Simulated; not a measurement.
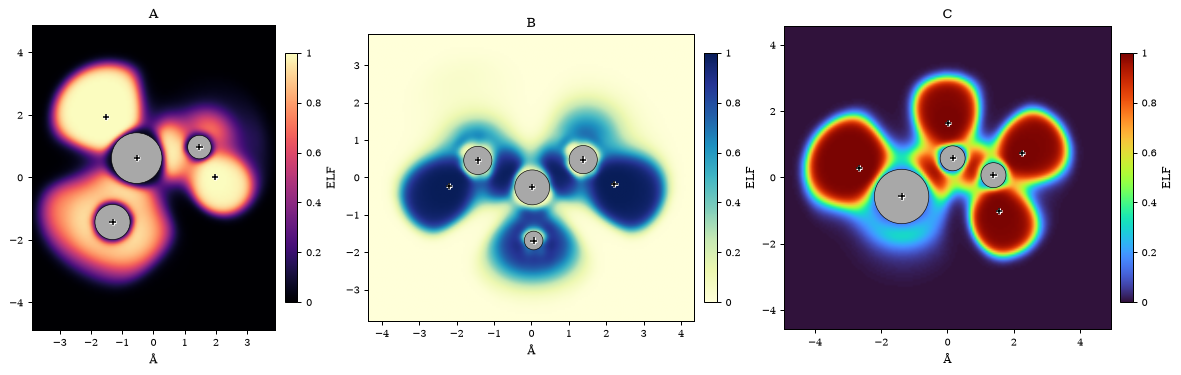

The ELF of 3 systems, each on a plane through atoms (crosses mark nuclei in the plane; grey discs cover the cores).

Theory: SCF PBE0, Gaussian basis.

System 1: C$_{2}$H$_{5}$BClF, the plane of atoms B2, C1 and H7. 

```xyz
10

C    -1.0263   -0.9094    0.2871
B     0.4341   -0.4589    0.0072
F     1.4286   -1.4746   -0.0297
C     0.9184    1.0824   -0.1663
Cl    0.0873    1.7386   -1.6419
H    -1.4369   -0.3492    1.1963
H    -1.1215   -1.9621    0.4058
H    -1.6655   -0.5364   -0.5904
H     1.9507    1.1707   -0.2152
H     0.5143    1.6477    0.7499
```

System 2: C$_{3}$H$_{9}$AlS (SMILES CC[S][AlH][CH3]), the plane of atoms S3, Al4 and C5. 

```yaml
atoms:
  - { symbol: C, position_ang: [0.4428, 1.8028, 0.1748] }
  - { symbol: C, position_ang: [0.9872, 0.9290, 1.2238] }
  - { symbol: S, position_ang: [1.7558, -0.5199, 0.4446] }
  - { symbol: Al, position_ang: [-0.0270, -1.7563, 0.1779] }
  - { symbol: C, position_ang: [-1.1757, -1.5780, -1.4984] }
  - { symbol: H, position_ang: [1.1808, 2.1812, -0.5551] }
  - { symbol: H, position_ang: [-0.0053, 2.7528, 0.6523] }
  - { symbol: H, position_ang: [-0.3770, 1.3450, -0.3963] }
  - { symbol: H, position_ang: [1.7706, 1.5117, 1.8274] }
  - { symbol: H, position_ang: [0.2105, 0.6214, 1.9720] }
  - { symbol: H, position_ang: [-0.5891, -2.7644, 1.3537] }
  - { symbol: H, position_ang: [-2.1786, -1.2137, -1.2033] }
  - { symbol: H, position_ang: [-1.2902, -2.5233, -2.0141] }
  - { symbol: H, position_ang: [-0.7178, -0.8177, -2.1305] }
```

System 3: C$_{3}$H$_{5}$GeN, the plane of atoms C2, Ge3 and H9. Not at a stationary point (largest force 1.3 eV/Å).

```xyz
10

C    -1.5793   -0.7210    0.1673
C    -0.9597    0.3285   -0.3711
Ge    0.8286    0.7945    0.1620
C     1.9983   -0.6444   -0.2237
N     2.7123   -1.5238   -0.4594
H    -1.0866   -1.3333    0.9160
H    -2.5884   -0.9735   -0.1412
H    -1.4643    0.9323   -1.1182
H     1.2864    2.0544   -0.6159
H     0.8528    1.0864    1.6840
```

Q: Match each panel to its system.

A: Panel A is system 2, C$_{3}$H$_{9}$AlS: the plane holds S, Al, C and H. C–Al (2.04 Å): the ELF peaks at about 0.95 between the atoms (a shared but strongly polarised pair). Panel B is system 1, C$_{2}$H$_{5}$BClF: the plane holds C, B, F and H. B–F (1.42 Å): the ELF peaks at about 0.85 between the atoms; a polar covalent bond. Panel C is system 3, C$_{3}$H$_{5}$GeN: the plane holds C, Ge and H. C–C (1.33 Å): the ELF peaks at about 0.90 between the atoms: a multiple bond.

Run times: 3 timed runs behind this (inputs of 10 to 14 atoms) needed 5.6 to 11 s of wall time each, on one thread of various Arm Neoverse processors. The hosts were shared, and the program was a development build.
